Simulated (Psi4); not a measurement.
# SVWN5/cc-pVDZ run of C5H6 (pent-3-en-1-yne)

Aim: the vertical ionisation energy of C5H6 (pent-3-en-1-yne) at SVWN5/cc-pVDZ, from 2 runs. The job is set up through a Python script.

The results are computed with Psi4 1.11.

2 further runs of the same task are left out: 2 set aside as unsound or not needed.

**1. The molecule**

C5H6 has 11 atoms, charge 0, and is taken as a singlet. As SMILES, `C#C/C=C/C`. The shape is that of a PBE0-D4/def2-TZVP optimisation.

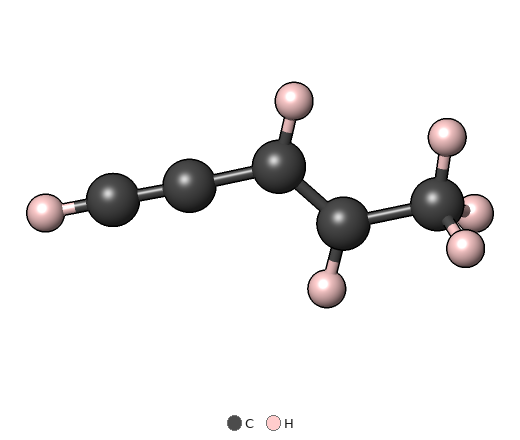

The structure, seen from a chosen angle (carbon dark grey, hydrogen pink).

**2. The energy at SVWN5/cc-pVDZ**

File run.py:

```python
import psi4

psi4.set_memory('1600 MB')
psi4.set_num_threads(1)
psi4.core.set_output_file('output.dat', False)

molecule = psi4.geometry("""
0 1
C     -1.516600     1.700600     2.003600
C     -0.739100     1.143700     1.272900
C      0.204200     0.511000     0.426200
C     -0.092900    -0.483100    -0.413900
C      0.889700    -1.151100    -1.304600
H     -2.210500     2.187700     2.646400
H      1.227200     0.877200     0.483800
H     -1.121000    -0.834000    -0.456000
H      1.889700    -0.729500    -1.189400
H      0.593600    -1.055200    -2.354300
H      0.941200    -2.224300    -1.094000
symmetry c1
""")

options = {'basis': 'cc-pVDZ', 'puream': True, 'e_convergence': 1e-09, 'd_convergence': 1e-08, 'scf_type': 'pk', 'dft_radial_points': 99, 'dft_spherical_points': 590}
psi4.set_options(options)

e = psi4.energy("scf", dft_functional={"name": "SVWN5", "x_functionals": {"LDA_X": {}}, "c_functionals": {"LDA_C_VWN": {}}})
print(f'scf energy: {e:.10f} Eh')
```

Launch:

```
$ python run.py
```

output.dat:

```text
[...]
  Running in c1 symmetry.
[...]
  Nuclear repulsion =  138.745127842496515
[...]
  Multiplicity = 1
[...]
  Nalpha       = 18
  Nbeta        = 18
[...]
    Number of basis functions: 100
[...]
   @RKS iter   1:  -191.66466593653641   -4.40748e-02   9.54680e-03 DIIS/ADIIS
[...]
   @RKS iter  13:  -192.22570692806295   -4.17799e-12   2.94881e-09 DIIS
[...]
    Orbital Energies [Eh]
    ---------------------
    Doubly Occupied:
       1A     -9.798273     2A     -9.797090     3A     -9.784651
       4A     -9.784403     5A     -9.776525     6A     -0.738619
       7A     -0.677182     8A     -0.624644     9A     -0.526117
      10A     -0.475478    11A     -0.439771    12A     -0.397510
      13A     -0.377943    14A     -0.346723    15A     -0.320763
      16A     -0.295630    17A     -0.243134    18A     -0.211154
[...]
  @RKS Final Energy:  -192.22570692806295
   => Energetics <=
    Nuclear Repulsion Energy =            138.7451278424965153
    One-Electron Energy =                -533.9503347319991917
    Two-Electron Energy =                 230.4021542239361224
    DFT Exchange-Correlation Energy =     -27.4226542624964011
    Empirical Dispersion Energy =           0.0000000000000000
    VV10 Nonlocal Energy =                  0.0000000000000000
    Total Energy =                       -192.2257069280629480
[...]
 Multipole Moments:
 ------------------------------------------------------------------------------------
     Multipole            Electronic (a.u.)      Nuclear  (a.u.)        Total (a.u.)
 ------------------------------------------------------------------------------------
 L = 1.  Multiply by 2.5417464519 to convert [e a0] to [Debye]
 Dipole X            :         -2.2487528            2.4065960            0.1578431
 Dipole Y            :          2.9929901           -3.2732070           -0.2802168
 Dipole Z            :          3.3963968           -3.6999804           -0.3035835
 Magnitude           :                                                    0.4422656
[...]
```

Standard output:

```text
scf energy: -192.2257069281 Eh
```

Run time: 22 s. Hardware: 1 thread of Intel Xeon Platinum 8488C (Sapphire Rapids), shared host; peak memory 0.83 GiB.

**3. The doublet cation, same level**

File c5h6.xyz:

```xyz
11
C5H6
C     -1.516600     1.700600     2.003600
C     -0.739100     1.143700     1.272900
C      0.204200     0.511000     0.426200
C     -0.092900    -0.483100    -0.413900
C      0.889700    -1.151100    -1.304600
H     -2.210500     2.187700     2.646400
H      1.227200     0.877200     0.483800
H     -1.121000    -0.834000    -0.456000
H      1.889700    -0.729500    -1.189400
H      0.593600    -1.055200    -2.354300
H      0.941200    -2.224300    -1.094000
```

File c5h6.py:

```python
import psi4

psi4.set_memory('1600 MB')
psi4.set_num_threads(1)
psi4.set_output_file('run.log', False)

with open('c5h6.xyz') as f:
    atoms = ''.join(f.readlines()[2:])
geom = psi4.geometry('1 2\n' + atoms + 'symmetry c1')

psi4.set_options({
    'basis': 'cc-pVDZ',
    'reference': 'uks',
    'puream': True,
    'e_convergence': 1e-09,
    'd_convergence': 1e-08,
    'scf_type': 'pk',
    'dft_radial_points': 99,
    'dft_spherical_points': 590,
    'maxiter': 200,
})

energy_value, wavefunction = psi4.energy('scf', dft_functional={"name": "SVWN5", "x_functionals": {"LDA_X": {}}, "c_functionals": {"LDA_C_VWN": {}}}, return_wfn=True)
psi4.oeprop(wavefunction, 'MAYER_INDICES', 'DIPOLE', 'QUADRUPOLE')
print('E =', round(energy_value, 9))
```

Launch:

```
$ python c5h6.py
```

run.log:

```text
[...]
  Running in c1 symmetry.
[...]
  Nuclear repulsion =  138.745127842496515
[...]
  Multiplicity = 2
[...]
  Nalpha       = 18
  Nbeta        = 17
[...]
    Number of basis functions: 100
[...]
   @UKS iter   1:  -191.54005680444712    8.05343e-02   7.83259e-03 ADIIS/DIIS
[...]
   @UKS iter  15:  -191.89956160992384   -1.79057e-12   2.84817e-09 DIIS
[...]
   @S^2 Observed:                7.519513678E-01
[...]
    Orbital Energies [Eh]
    ---------------------
    Alpha Occupied:
       1A    -10.056391     2A    -10.054285     3A    -10.044679
       4A    -10.037455     5A     -9.983467     6A     -0.987185
       7A     -0.924553     8A     -0.855983     9A     -0.756814
      10A     -0.706454    11A     -0.675384    12A     -0.622769
      13A     -0.590229    14A     -0.560624    15A     -0.541640
      16A     -0.529108    17A     -0.485152    18A     -0.464445
    Alpha Virtual:
      19A     -0.303672    20A     -0.222518    21A     -0.164836
      22A     -0.123823    23A     -0.114035    24A     -0.098249
      25A     -0.075315    26A     -0.059869    27A     -0.053655
[...]
  @UKS Final Energy:  -191.89956160992384
   => Energetics <=
    Nuclear Repulsion Energy =            138.7451278424965153
    One-Electron Energy =                -525.5743816778129940
    Two-Electron Energy =                 222.0306762030605796
    DFT Exchange-Correlation Energy =     -27.1009839776679442
    Empirical Dispersion Energy =           0.0000000000000000
    VV10 Nonlocal Energy =                  0.0000000000000000
    Total Energy =                       -191.8995616099238362
[...]
 Multipole Moments:
 ------------------------------------------------------------------------------------
     Multipole            Electronic (a.u.)      Nuclear  (a.u.)        Total (a.u.)
 ------------------------------------------------------------------------------------
 L = 1.  Multiply by 2.5417464519 to convert [e a0] to [Debye]
 Dipole X            :         -2.5507430            2.4065960           -0.1441470
 Dipole Y            :          3.1880942           -3.2732070           -0.0851128
 Dipole Z            :          3.6606059           -3.6999804           -0.0393745
 Magnitude           :                                                    0.1719677
 L = 2.  Multiply by 1.3450342976 to convert [e a0^2] to [Debye ang]
 Quadrupole XX       :       -133.9996714          119.8524446          -14.1472269
 Quadrupole XY       :        106.7656492         -111.7961855           -5.0305363
[...]
```

The script printed:

```text
E = -191.89956161
```

It took 38 s on 1 thread of Intel Xeon Platinum 8488C (Sapphire Rapids), shared host; peak memory 0.82 GiB.

**4. Results**

At SVWN5/cc-pVDZ:

```
                                          quantity          value
                        singlet C5H6: total energy  -192.22571 Eh
                       singlet C5H6: dipole moment         1.12 D
                         singlet C5H6: HOMO energy       -5.75 eV
                         singlet C5H6: LUMO energy       -1.57 eV
                       singlet C5H6: HOMO–LUMO gap        4.17 eV
                      doublet cation: total energy  -191.89956 Eh
doublet cation: HOMO energy (highest over α and β)      -12.64 eV
 doublet cation: LUMO energy (lowest over α and β)      -11.99 eV
                              doublet cation: ⟨S²⟩          0.752
vertical ionisation energy (to the doublet cation)       8.875 eV
```

**Reading.** Removing an electron at fixed nuclei costs 8.87 eV (856 kJ/mol). −ε(HOMO) before ionisation, 5.75 eV, is 3.13 eV below this ionisation energy.
